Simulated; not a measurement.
# Pair distribution of 71SiO₂–29Al₂O₃ (mol %) glass

A 71SiO₂–29Al₂O₃ (mol %) glass at 2.53 g/cm³. 100 atoms were melted at 5000 K with the pair potential of Pedone and co-workers (2006) and cooled to 300 K at 50 K/ps. After that cell and atoms were relaxed with PBE, which took the density from 2.48 to 2.53 g/cm³. g(r) compares the number of pairs at each distance with that of a uniform spread of atoms; distances are smeared by 0.09 Å.

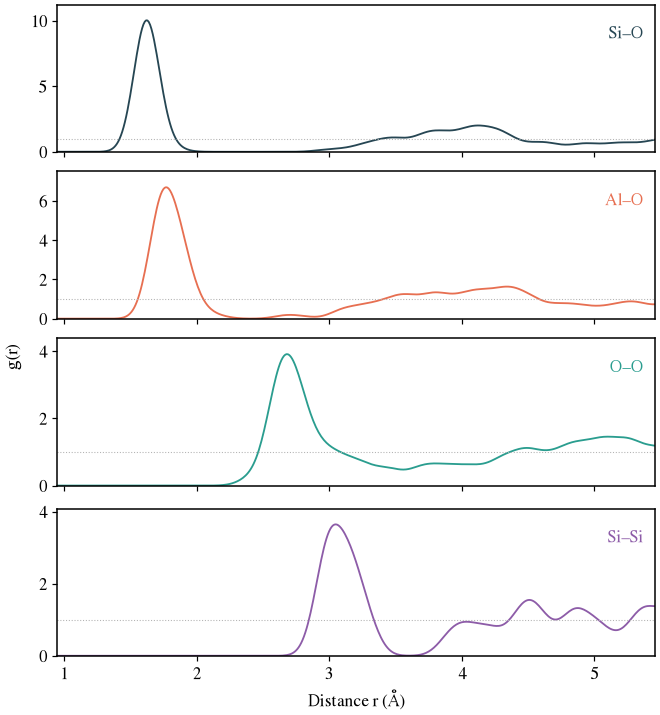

The Si–O bonds average 1.64 Å, with a spread of 0.05 Å, and no Si–O pair lies between 1.87 and 2.94 Å, so neighbours can be counted without a choice of cutoff: every Si atom has four. The first O–O peak is at 2.68 Å, 1.63 times the bond length; in a regular tetrahedron the edge is 1.63 times the distance from the centre to a corner. The Al–O bonds average 1.82 Å, with a spread of 0.10 Å, and no Al–O pair lies between 2.18 and 2.64 Å, so neighbours can be counted without a choice of cutoff: 4.25 for each Al atom on average. The curves end at 5.5 Å, half the width of the periodic box.

Unless a measurement is named, the values are calculated.

Measured cost: 3.8 min on 4 threads of Arm Neoverse V1, shared host (cell relaxation, PBE, Al4Si5O16, 100 atoms, k-mesh 1×1×1, cutoff 420 eV).
